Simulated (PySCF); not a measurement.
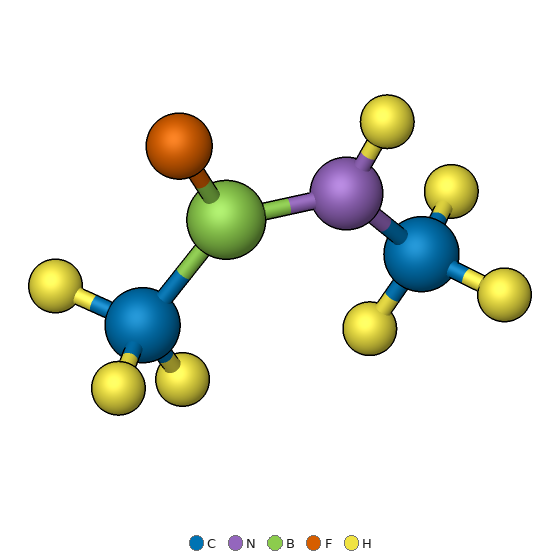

Geometry used (C₂H₇BFN, SMILES CNB(C)F).

Simulated rotational absorption lines between 2 and 20 GHz at 2 K: rigid rotor with the equilibrium constants and dipole of one optimised conformer (PBE0-D3(BJ)/def2-SVP, PySCF 2.14.0), commonest isotopes; no centrifugal distortion, hyperfine structure, internal rotation or nuclear-spin weights; lines within 1 MHz of each other are summed.

> What are the rotational constants, and what kind of rotor is it?

Rotational constants A, B, C = 7.696, 3.582, 2.521 GHz; Ray's κ = −0.59, an asymmetric top on the prolate side.

> Which dipole components drive the lines?

|μa|, |μb|, |μc| = 2.17, 0.24, 0.01 D; a-type lines carry 99 % of the intensity in this range.

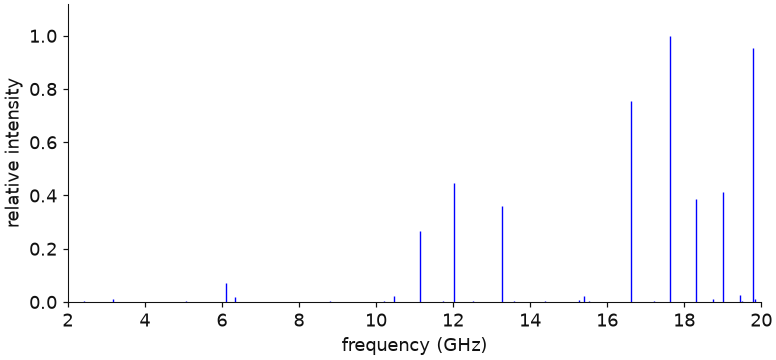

Caveats: coarse grid, loose stop and no frequency check, small forces are noise and the end may be a saddle.

Run time: the PBE0-D3(BJ)/def2-SVP geometry optimisation behind this (12 atoms in its input) needed 43 s on one thread of Arm Neoverse V1, with a peak memory of 0.43 GiB. The host was shared with other jobs.
